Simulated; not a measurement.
# GaAs4: one candidate of a structure search, part 2 of 3

Aim: relax a trial structure of GaAs4 and see where it ends.

DFT PBE, scalar-relativistic, plane waves, PAW.

## (3) Coarse relaxation

File input.yaml:

```yaml
crystal:
  lattice:
    - [4.81965122, 0.0, 0.0]
    - [-2.40982561, 4.17394039, 0.0]
    - [0.0, 0.0, 6.65754085]
  atoms:
    - { symbol: Ga, position: [0.0, 0.0, 0.0] }
    - { symbol: As, position: [0.5, 0.0, 0.5] }
    - { symbol: As, position: [0.0, 0.5, 0.5] }
    - { symbol: As, position: [0.5, 0.5, 0.5] }
    - { symbol: As, position: [0.0, 0.0, 0.5] }
basis:
  ecutwfc: 420
kpoints:
  mp_grid: { grid: [6, 6, 4] }
hamiltonian:
  xc: pbe
scf:
  occupations: { method: gaussian, width: 0.1 }
  lower_state_search: "off"
output:
  forces: true
  stress: true
  eigenvalues: true
relax:
  adjacent_minimum: "off"
  f_tol: 0.04
  max_steps: 70
  cell: { stress_tol: 0.4 }
```

Started as:

```console
$ dft run input.yaml --threads 1 --pin off --max-ram 2560MiB --backend cpu --events-out ev --progress --plain --runs-dir out
```

Log:

```text
Warning: RAYON_NUM_THREADS=1 ignored (pool sized by the plan → 1); use --threads N
Engine: dft, x86_64-unknown-linux-gnu
Pseudopotentials: kind: paw
Pseudopotential: Ga, paw, valence charge 13, recommended cutoff 420 eV (normal), Ga.paw
Pseudopotential: As, paw, valence charge 15, recommended cutoff 420 eV (normal), As.paw
Functional definition: PBE
  parameter kappa = 0.804
  parameter beta = 0.06672455060314922
  exchange = pbe_x(kappa = kappa, mu = beta*pi^2/3)
  correlation = pbe_c(beta = beta)
Crystal: 5 atoms, lattice volume = 133.929 Å³
Basis set: ecut = 420 eV, 2579 PW (Γ), exchange–correlation on 72×72×90 points (8 copies of the dense FFT grid, shifted against one another)
Bands: 44, of which v1, the nominal top of the filled ones, is band 37 counted from 1 (36 counted from 0)
Symmetry: 24 space group operations
Space group: P6/mmm (ITA 191), of the structure as read, at distance tolerance 5.1e-5 Å
k-points: 21 of 144
Non-local potential: Ga, projectors of the file, l = 0: 2, l = 1: 2, l = 2: 3, l = 3: 1
Non-local potential: As, projectors of the file, l = 0: 2, l = 1: 2, l = 2: 3, l = 3: 1
PAW form: soft (Blöchl's): semilocal exchange-correlation on the pseudo side does not see the compensation charge
PAW one-centre angular grid: Ga, 590 points (default); XC on 64 Gauss nodes
PAW one-centre angular grid: As, 590 points (default); XC on 64 Gauss nodes
Initial density: superposition of atomic densities (neutral atoms: chi_scale 0, normalization atom), corrected by the library's trained network
Initial wavefunctions: pseudopotential atomic-orbital guess
Functional: x = pbe(κ = 0.804, μ = 0.2195149727645171), c = pbe(β = 0.06672455060314922)
SCF iter   1: F=—  HF=-23199.869574 eV  |F-HF|=—  |Δ(HF+E_count)|=         —  Δρ=6.85e-3  dr2=4.99e-1  ethr=1.77e-3  ⟨swp⟩=6.4  Hψ=3555  notcnv=0
preconditioner: auto → LDOS  [metal: Δε(μ)=0.019 eV  Ē_g=11.986 eV  σ=0.100 eV  W_gap=0.11  n_scr=34 (ndim 8)  ℏωp=18.4 eV  f_vac=0.243  D(μ)=2.64/eV (n_scr^D=22)  β→1.0]
SCF iter   2: F=—  HF=-23199.822164 eV  |F-HF|=—  |Δ(HF+E_count)|=   4.74e-2  Δρ=5.57e-3  dr2=2.44e-1  ethr=6.84e-4  ⟨swp⟩=2.7  Hψ=1287  notcnv=0  defer=47
SCF iter   3: F=—  HF=-23199.795701 eV  |F-HF|=—  |Δ(HF+E_count)|=   2.65e-2  Δρ=1.54e-3  dr2=2.36e-2  ethr=3.34e-4  ⟨swp⟩=2.0  Hψ=1082  notcnv=0  defer=45
SCF iter   4: F=—  HF=-23199.793256 eV  |F-HF|=—  |Δ(HF+E_count)|=   2.45e-3  Δρ=3.12e-4  dr2=2.42e-4  ethr=3.23e-5  ⟨swp⟩=1.5  Hψ=1072  notcnv=0  defer=34
SCF iter   5: F=—  HF=-23199.793320 eV  |F-HF|=—  |Δ(HF+E_count)|=   6.42e-5  Δρ=1.92e-4  dr2=4.60e-5  ethr=3.31e-7  ⟨swp⟩=2.0  Hψ=1454  notcnv=0  defer=34
SCF iter   6: F=—  HF=-23199.793283 eV  |F-HF|=—  |Δ(HF+E_count)|=   3.73e-5  Δρ=4.46e-5  dr2=3.85e-6  ethr=6.30e-8  ⟨swp⟩=2.0  Hψ=1217  notcnv=0  defer=34
SCF iter   7: F=—  HF=-23199.793284 eV  |F-HF|=—  |Δ(HF+E_count)|=   1.14e-6  Δρ=1.73e-5  dr2=8.95e-7  ethr=5.27e-9  ⟨swp⟩=2.0  Hψ=1561  notcnv=0  defer=34
SCF iter   8: F=—  HF=-23199.793284 eV  |F-HF|=—  |Δ(HF+E_count)|=   3.40e-8  Δρ=7.33e-6  dr2=1.40e-7  ethr=1.23e-9  ⟨swp⟩=2.0  Hψ=1642  notcnv=0  defer=34
SCF iter   9: F=-23199.793284 eV  HF=-23199.793284 eV  |F-HF|=2.30e-8  |Δ(HF+E_count)|=   1.01e-8  Δρ=2.48e-6  dr2=3.16e-8  ethr=1.37e-10  ⟨swp⟩=9.2  Hψ=3545  notcnv=0
SCF 1 converged in 9 iterations: F = -23199.793284 eV  dr2 = 3.16e-8
relax step   1: F+E_penalty+E_count = -23199.79328360 eV  Δ(F+E_penalty+E_count) = +0.000e0 eV  max|allowed force component| = 1.110e-29 eV/Å  Δτ_max = 0.0000 Å  P = +23.999 GPa  Ω = 133.929 Å³  (9 SCF iters, dr2 threshold 1.00e-7 eV, accepted)
Crystal: 5 atoms, lattice volume = 145.642 Å³
Basis set: ecut = 420 eV, 2871 PW (Γ), exchange–correlation on 72×72×90 points (8 copies of the dense FFT grid, shifted against one another)
Initial density: handed on by an earlier stage of this run
Initial wavefunctions: those handed on with the density
iter 1 solved again at ethr=5.13e-5 eV; its pass at ethr=3.10e-3 eV (dr2=3.75e-2 eV) is discarded
SCF iter   1: F=—  HF=-23202.280551 eV  |F-HF|=—  |Δ(HF+E_count)|=         —  Δρ=3.51e-3  dr2=3.80e-2  ethr=5.13e-5  ⟨swp⟩=1.3  Hψ=5476  notcnv=0
preconditioner: auto → LDOS  [metal: Δε(μ)=0.026 eV  Ē_g=11.525 eV  σ=0.100 eV  W_gap=0.14  n_scr=34 (ndim 8)  ℏωp=17.7 eV  f_vac=0.251  D(μ)=3.60/eV (n_scr^D=22)  β→1.0]
SCF iter   2: F=—  HF=-23202.276987 eV  |F-HF|=—  |Δ(HF+E_count)|=   3.56e-3  Δρ=1.30e-3  dr2=1.03e-2  ethr=5.13e-5  ⟨swp⟩=2.0  Hψ=1748  notcnv=0
SCF iter   3: F=—  HF=-23202.275929 eV  |F-HF|=—  |Δ(HF+E_count)|=   1.06e-3  Δρ=7.59e-4  dr2=1.06e-3  ethr=1.41e-5  ⟨swp⟩=2.0  Hψ=1684  notcnv=0
SCF iter   4: F=—  HF=-23202.275057 eV  |F-HF|=—  |Δ(HF+E_count)|=   8.72e-4  Δρ=3.09e-4  dr2=1.57e-4  ethr=1.46e-6  ⟨swp⟩=3.0  Hψ=1729  notcnv=0
SCF iter   5: F=—  HF=-23202.275011 eV  |F-HF|=—  |Δ(HF+E_count)|=   4.64e-5  Δρ=1.32e-4  dr2=6.40e-5  ethr=2.15e-7  ⟨swp⟩=3.0  Hψ=1296  notcnv=0
SCF iter   6: F=—  HF=-23202.275006 eV  |F-HF|=—  |Δ(HF+E_count)|=   4.29e-6  Δρ=3.29e-5  dr2=4.28e-6  ethr=8.77e-8  ⟨swp⟩=2.3  Hψ=1739  notcnv=0
SCF iter   7: F=-23202.275011 eV  HF=-23202.275011 eV  |F-HF|=1.30e-7  |Δ(HF+E_count)|=   4.30e-6  Δρ=8.02e-6  dr2=1.96e-7  ethr=6.85e-10  ⟨swp⟩=5.4  Hψ=4236  notcnv=0
the search or the solves at the SCF's close seem to have found levels that the self-consistency loop had missed (the run counts 1). By its estimate they hold under 1e-12 electrons; where the run keeps them, the occupations were computed again with them
SCF 2 converged in 7 iterations: F = -23202.275011 eV  dr2 = 1.96e-7
relax step   2: F+E_penalty+E_count = -23202.27501085 eV  Δ(F+E_penalty+E_count) = -2.482e0 eV  max|allowed force component| = 7.520e-30 eV/Å  Δτ_max = 0.0000 Å  P = +12.151 GPa  Ω = 145.642 Å³  energy of the carried Pulay correction = -1.453e-3 eV  (7 SCF iters, dr2 threshold 5.00e-7 eV, accepted)
Crystal: 5 atoms, lattice volume = 154.126 Å³
Basis set: ecut = 420 eV, 3015 PW (Γ), exchange–correlation on 72×72×90 points (8 copies of the dense FFT grid, shifted against one another)
iter 1 solved again at ethr=3.45e-5 eV; its pass at ethr=3.10e-3 eV (dr2=2.52e-2 eV) is discarded
SCF iter   1: F=—  HF=-23203.649220 eV  |F-HF|=—  |Δ(HF+E_count)|=         —  Δρ=2.93e-3  dr2=2.50e-2  ethr=3.45e-5  ⟨swp⟩=1.9  Hψ=6148  notcnv=0
preconditioner: auto → LDOS  [metal: Δε(μ)=0.023 eV  Ē_g=11.181 eV  σ=0.100 eV  W_gap=0.13  n_scr=40 (ndim 8)  ℏωp=17.2 eV  f_vac=0.249  D(μ)=4.43/eV (n_scr^D=22)  β→1.0]
SCF iter   2: F=—  HF=-23203.644810 eV  |F-HF|=—  |Δ(HF+E_count)|=   4.41e-3  Δρ=1.62e-3  dr2=3.41e-3  ethr=3.42e-5  ⟨swp⟩=2.0  Hψ=1748  notcnv=0
SCF iter   3: F=—  HF=-23203.644246 eV  |F-HF|=—  |Δ(HF+E_count)|=   5.64e-4  Δρ=4.73e-4  dr2=4.62e-4  ethr=4.67e-6  ⟨swp⟩=2.0  Hψ=1686  notcnv=0
SCF iter   4: F=—  HF=-23203.644082 eV  |F-HF|=—  |Δ(HF+E_count)|=   1.64e-4  Δρ=2.00e-4  dr2=1.06e-4  ethr=6.33e-7  ⟨swp⟩=3.0  Hψ=1784  notcnv=0
SCF iter   5: F=—  HF=-23203.644023 eV  |F-HF|=—  |Δ(HF+E_count)|=   5.92e-5  Δρ=8.32e-5  dr2=9.05e-6  ethr=1.45e-7  ⟨swp⟩=3.0  Hψ=1322  notcnv=0
SCF iter   6: F=—  HF=-23203.644023 eV  |F-HF|=—  |Δ(HF+E_count)|=   4.28e-7  Δρ=1.98e-5  dr2=6.44e-7  ethr=1.24e-8  ⟨swp⟩=3.0  Hψ=1745  notcnv=0
SCF iter   7: F=-23203.644024 eV  HF=-23203.644024 eV  |F-HF|=3.50e-8  |Δ(HF+E_count)|=   5.74e-7  Δρ=5.17e-6  dr2=3.40e-8  ethr=6.85e-10  ⟨swp⟩=8.5  Hψ=4375  notcnv=0
SCF 3 converged in 7 iterations: F = -23203.644024 eV  dr2 = 3.40e-8
relax step   3: F+E_penalty+E_count = -23203.64402360 eV  Δ(F+E_penalty+E_count) = -1.369e0 eV  max|allowed force component| = 6.521e-30 eV/Å  Δτ_max = 0.0000 Å  P = +4.410 GPa  Ω = 154.126 Å³  energy of the carried Pulay correction = -2.378e-3 eV  (7 SCF iters, dr2 threshold 5.00e-7 eV, accepted)
[... from here on, the SCF cycles and remarks between the steps are left out ...]
relax step   4: F+E_penalty+E_count = -23204.12027962 eV  Δ(F+E_penalty+E_count) = -4.763e-1 eV  max|allowed force component| = 9.256e-29 eV/Å  Δτ_max = 0.0000 Å  P = +1.200 GPa  Ω = 154.170 Å³  energy of the carried Pulay correction = -2.287e-3 eV  (7 SCF iters, dr2 threshold 5.00e-7 eV, accepted)
relax step   5: F+E_penalty+E_count = -23204.30916358 eV  Δ(F+E_penalty+E_count) = -1.889e-1 eV  max|allowed force component| = 2.945e-30 eV/Å  Δτ_max = 0.0000 Å  P = +0.052 GPa  Ω = 149.784 Å³  energy of the carried Pulay correction = -1.687e-3 eV  (6 SCF iters, dr2 threshold 5.00e-7 eV, accepted)
relax step   6: F+E_penalty+E_count = -23204.43073205 eV  Δ(F+E_penalty+E_count) = -1.216e-1 eV  max|allowed force component| = 1.683e-30 eV/Å  Δτ_max = 0.0000 Å  P = +0.054 GPa  Ω = 143.349 Å³  energy of the carried Pulay correction = -8.239e-4 eV  (7 SCF iters, dr2 threshold 5.00e-7 eV, accepted)
relax step   7: F+E_penalty+E_count = -23204.36037837 eV  Δ(F+E_penalty+E_count) = +7.035e-2 eV  max|allowed force component| = 4.056e-30 eV/Å  Δτ_max = 0.0000 Å  P = +0.912 GPa  Ω = 136.669 Å³  energy of the carried Pulay correction = +1.070e-4 eV  (7 SCF iters, dr2 threshold 5.00e-7 eV, rejected (line search))
relax step   8: F+E_penalty+E_count = -23204.43933234 eV  Δ(F+E_penalty+E_count) = -8.600e-3 eV  max|allowed force component| = 2.019e-29 eV/Å  Δτ_max = 0.0000 Å  P = +0.242 GPa  Ω = 140.861 Å³  energy of the carried Pulay correction = -4.792e-4 eV  (8 SCF iters, accepted)
relax step   9: F+E_penalty+E_count = -23204.44137333 eV  Δ(F+E_penalty+E_count) = -2.041e-3 eV  max|allowed force component| = 7.236e-29 eV/Å  Δτ_max = 0.0000 Å  P = +0.078 GPa  Ω = 141.982 Å³  energy of the carried Pulay correction = -6.313e-4 eV  (6 SCF iters, dr2 threshold 5.00e-7 eV, accepted)
relax step  10: F+E_penalty+E_count = -23204.47372963 eV  Δ(F+E_penalty+E_count) = -3.236e-2 eV  max|allowed force component| = 6.712e-29 eV/Å  Δτ_max = 0.0000 Å  P = +0.506 GPa  Ω = 141.982 Å³  stress off target by 7.69e-1 GPa  SCF on the basis re-selected at this cell (its energy is not comparable with the rows above)  (8 SCF iters)
relax step  11: F+E_penalty+E_count = -23204.47753451 eV  Δ(F+E_penalty+E_count) = -3.805e-3 eV  max|allowed force component| = 3.997e-30 eV/Å  Δτ_max = 0.0000 Å  P = +0.091 GPa  Ω = 143.408 Å³  energy of the carried Pulay correction = -1.773e-4 eV  (5 SCF iters, dr2 threshold 5.00e-7 eV, accepted)
iter 1 solved again at ethr=5.44e-8 eV; its pass at ethr=3.10e-3 eV (dr2=3.97e-5 eV) is discarded
SCF iter   1: F=—  HF=-23204.476218 eV  |F-HF|=—  |Δ(HF+E_count)|=         —  Δρ=1.28e-4  dr2=1.05e-6  ethr=5.44e-8  ⟨swp⟩=3.0  Hψ=5447  notcnv=0
preconditioner: auto → LDOS  [metal: Δε(μ)=0.024 eV  Ē_g=10.919 eV  σ=0.100 eV  W_gap=0.14  n_scr=28 (ndim 8)  ℏωp=17.8 eV  f_vac=0.185  D(μ)=5.39/eV (n_scr^D=46)  β→1.0]
SCF iter   2: F=—  HF=-23204.477702 eV  |F-HF|=—  |Δ(HF+E_count)|=   1.48e-3  Δρ=7.93e-6  dr2=2.40e-7  ethr=1.44e-9  ⟨swp⟩=3.0  Hψ=1346  notcnv=0
SCF iter   3: F=—  HF=-23204.477702 eV  |F-HF|=—  |Δ(HF+E_count)|=   2.34e-7  Δρ=5.25e-6  dr2=5.16e-8  ethr=3.29e-10  ⟨swp⟩=2.0  Hψ=1269  notcnv=0
SCF iter   4: F=—  HF=-23204.477703 eV  |F-HF|=—  |Δ(HF+E_count)|=   3.35e-7  Δρ=3.94e-6  dr2=2.72e-8  ethr=7.07e-11  ⟨swp⟩=2.0  Hψ=1260  notcnv=0
SCF iter   5: F=—  HF=-23204.477703 eV  |F-HF|=—  |Δ(HF+E_count)|=   1.14e-7  Δρ=1.11e-6  dr2=4.28e-9  ethr=3.72e-11  ⟨swp⟩=2.0  Hψ=1260  notcnv=0
SCF iter   6: F=-23204.477703 eV  HF=-23204.477703 eV  |F-HF|=2.40e-10  |Δ(HF+E_count)|=   1.01e-8  Δρ=2.78e-7  dr2=2.26e-10  ethr=4.38e-12  ⟨swp⟩=4.1  Hψ=2988  notcnv=0
SCF 12 converged in 6 iterations: F = -23204.477703 eV  dr2 = 2.26e-10
relax step  12: F+E_penalty+E_count = -23204.47770272 eV  Δ(F+E_penalty+E_count) = -1.682e-4 eV  max|allowed force component| = 4.115e-30 eV/Å  Δτ_max = 0.0000 Å  P = +0.088 GPa  Ω = 143.408 Å³  stress off target by 1.02e-1 GPa  SCF on the basis re-selected at this cell (its energy is not comparable with the rows above)  (6 SCF iters)
basis re-selected at this cell: Δ(F+E_penalty+E_count) = -1.682e-4 eV, ΔP = -0.002 GPa vs the last step (what re-selecting the basis moved, of the pressure what is left beyond the Pulay correction that the steps carried, after the strain that the cell walked since its last selection, with what the two solves' SCF thresholds leave and, on support functions, any second-order correction that the steps lacked; it is no measure of the basis error at this ecutwfc). This SCF's stress stands 1.02e-1 GPa from its target on what of the cell is left free (relax.cell.stress_tol is 4.00e-1 GPa) and its largest allowed force component is 4.12e-30 eV/Å (relax.f_tol is 4.00e-2 eV/Å): within both
SCF converged after 6 iterations
Free energy (F): -23204.477703 eV
Harris-Foulkes:  -23204.477703 eV  (|F-HF|=2.40e-10)
Internal energy: -23204.450730 eV  (E = F + TS)
E sigma→0 (E₀):  -23204.464216 eV
Entropy (-TS):   -0.026973 eV (-5.395 meV/atom)
Fermi energy:    6.391606 eV
--- Per-component energies (eV) ---
  E_band       = -1254.272357
  E_kinetic    = 519.322718
  E_local      = -11336.409756  (includes V_loc(G=0)·N_el)
  E_nonlocal   = -2263.451397
  E_hartree    = 5831.971549
  E_xc         = -383.688797
  E_vxc        = -370.969796  (∫ρ·V_xc dr)
  E_paw        = -9319.636431  (= ΣΔE_a)
  E_vpaw       = 533.293189  (= ΣTr[D̂ρ^β])
  E_aug_tail   = -0.000084  (compensation charges beyond the density's cutoff)
  E_ewald      = -6252.558532
  E_smearing   = -0.026973  (= −TS)
  E_closure    = 0.000000  (closes the sum)
  Σ components = -23204.477703   (vs F -23204.477703, Δ=0.00e0)
--- Forces (eV/Å), atoms counted from 1 ---
  atom   1  Ga    -0.00000000    -0.00000000     0.00000000
  atom   2  As    -0.00000000    -0.00000000     0.00000000
  atom   3  As     0.00000000     0.00000000     0.00000000
  atom   4  As     0.00000000     0.00000000     0.00000000
  atom   5  As    -0.00000000    -0.00000000     0.00000000
  max |Σ_I F_I| component: 1.10e-29 eV/Å
--- Stress (GPa, compression-positive) ---
        0.102140      -0.000000      -0.000000
        0.000000       0.102140      -0.000000
       -0.000000      -0.000000       0.061162
  P = ⅓ Tr σ = 0.0885 GPa (0.885 kbar)
--- Band table (eV; the first three rows and the last of 21) ---
  k-point 0: bands = ["-29.7436", "-29.7436", "-29.7143", "-29.7010", "-29.7010", "-29.6631", "-29.6631", "-29.6445", "-29.6428", "-29.6428", "-29.6296", "-29.5888", "-29.5874", "-29.5874", "-29.5775", "-29.5672", "-29.5627", "-29.5627", "-29.5367", "-29.5367", "-8.6253", "-8.6071", "-8.6071", "-8.5293", "-8.5293", "-7.5839", "-3.1308", "-2.6322", "-2.6322", "0.4191", "0.4191", "0.6789", "1.8594", "2.2487", "5.4462", "6.9936", "6.9936", "8.9605", "8.9605", "9.9335", "10.0654", "10.0654", "10.7392", "11.4125"]
  k-point 1: bands = ["-29.7436", "-29.7436", "-29.7143", "-29.7010", "-29.7010", "-29.6631", "-29.6631", "-29.6444", "-29.6428", "-29.6428", "-29.6296", "-29.5888", "-29.5874", "-29.5874", "-29.5775", "-29.5672", "-29.5627", "-29.5627", "-29.5367", "-29.5367", "-8.6070", "-8.6070", "-8.5891", "-8.5306", "-8.5306", "-7.5909", "-3.0900", "-2.6231", "-2.6231", "0.2993", "0.4653", "0.4653", "0.6906", "4.0367", "5.8110", "6.7973", "6.7973", "8.1956", "8.1956", "9.9137", "9.9137", "9.9414", "11.7079", "11.8677"]
  k-point 2: bands = ["-29.7436", "-29.7436", "-29.7143", "-29.7010", "-29.7010", "-29.6631", "-29.6631", "-29.6443", "-29.6428", "-29.6428", "-29.6296", "-29.5888", "-29.5874", "-29.5874", "-29.5775", "-29.5672", "-29.5627", "-29.5627", "-29.5367", "-29.5367", "-8.6069", "-8.6069", "-8.5513", "-8.5319", "-8.5319", "-7.5990", "-3.0407", "-2.6140", "-2.6140", "-0.3564", "0.5132", "0.5132", "0.7023", "4.2822", "6.6206", "6.6206", "7.6785", "7.6785", "8.1146", "9.4596", "9.9008", "9.9008", "9.9494", "11.2606"]
  k-point 20: bands = ["-29.7318", "-29.7318", "-29.6970", "-29.6773", "-29.6773", "-29.6701", "-29.6632", "-29.6632", "-29.6614", "-29.6614", "-29.6404", "-29.5876", "-29.5838", "-29.5838", "-29.5750", "-29.5750", "-29.5647", "-29.5555", "-29.5555", "-29.5405", "-8.6066", "-8.6066", "-8.5511", "-8.5336", "-8.5336", "-5.8316", "-5.4525", "-5.4525", "-1.7113", "0.0323", "2.7124", "2.7124", "3.9131", "3.9131", "6.2822", "6.4274", "6.4274", "6.8650", "8.4029", "8.6397", "8.6397", "8.7887", "9.2444", "9.2444"]
--- Relaxed structure (10 steps of the walk, 9 accepted, 2 SCFs on fresh bases) ---
  F+E_penalty+E_count = -23204.47770272 eV   max|allowed force component| = 4.115e-30 eV/Å   (the final SCF, on the basis selected at the relaxed cell)
  cell:  # Å, volume = 143.4083 Å³
    - [5.586200594550949, -1.2714880470172047e-32, 8.466507804157367e-34]
    - [-2.7931002972754744, 4.837791625516856, -3.3892109952369376e-18]
    - [-1.670723194819518e-34, -5.405877547646487e-18, 5.306530388160346]
  atoms:
    - { symbol: Ga, position: [7.16355335929595e-35, -9.7883034460991e-35, -3.766738106840475e-39] }
    - { symbol: As, position: [0.49999999999999994, 0.0, 0.49999999999999994] }
    - { symbol: As, position: [2.8034932291469047e-17, 0.5, 0.49999999999999994] }
    - { symbol: As, position: [0.5, 0.5, 0.49999999999999994] }
    - { symbol: As, position: [9.62964972193618e-35, 0.0, 0.49999999999999994] }
```

It took 3.4 min on 1 thread of Intel Xeon at 2.50GHz (Skylake/Cascade Lake), shared host; peak memory 0.48 GiB.

Relaxation path:

```
step  E - E(step 1) (eV/cell)  largest force component (eV/Å)  pressure (GPa)  volume (Å³)
   1                   0.0000                          0.0000           24.00       133.93
   2                  -2.4817                          0.0000           12.15       145.64
   3                  -3.8507                          0.0000            4.41       154.13
   4                  -4.3270                          0.0000            1.20       154.17
   5                  -4.5159                          0.0000            0.05       149.78
   6                  -4.6374                          0.0000            0.05       143.35
   7                  -4.5671                          0.0000            0.91       136.67
   8                  -4.6460                          0.0000            0.24       140.86
   9                  -4.6481                          0.0000            0.08       141.98
  10                  -4.6804                          0.0000            0.51       141.98
  11                  -4.6843                          0.0000            0.09       143.41
  12                  -4.6844                          0.0000            0.09       143.41
```

Step 1 is the start. Steps 10, 12 each repeat the geometry before them on a plane-wave basis chosen anew, so the energy can jump there without any move. Step 7 was tried and not accepted.

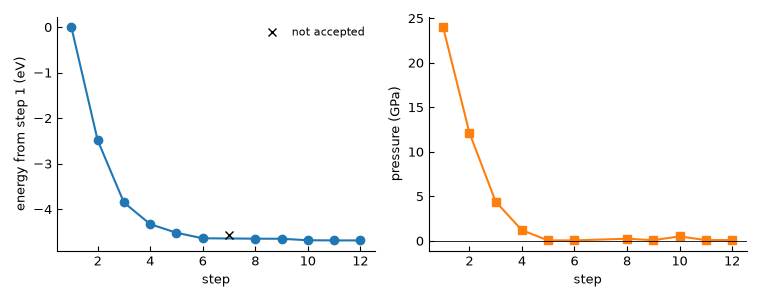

Energy and pressure along the relaxation.

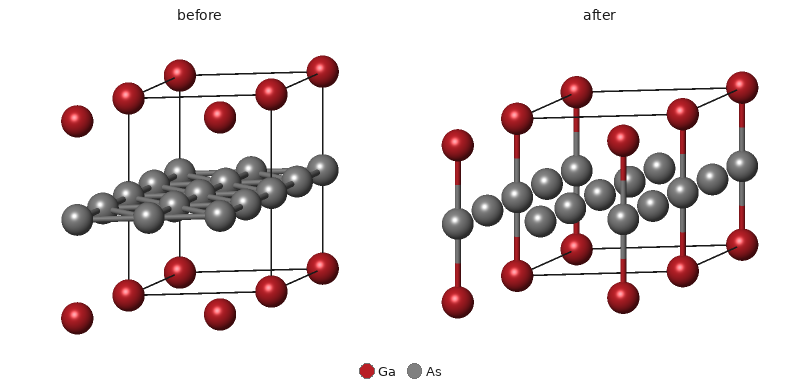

The structure before (left) and after (right) the relaxation, drawn at the same scale.

|  | before | after | change |
| --- | --- | --- | --- |
| a (Å) | 4.820 | 5.586 | +15.9 % |
| b (Å) | 4.820 | 5.586 | +15.9 % |
| c (Å) | 6.658 | 5.307 | -20.3 % |
| volume (Å³/atom) | 26.79 | 28.68 | +7.1 % |
| shortest distance (Å) | 2.410 | 2.653 | +10.1 % |
| space group (0.01 Å) | P6/mmm | P6/mmm | same |

The run keeps the 24 symmetry operations of the start, so it could not have lowered the symmetry.

[end of part 2 of 3]
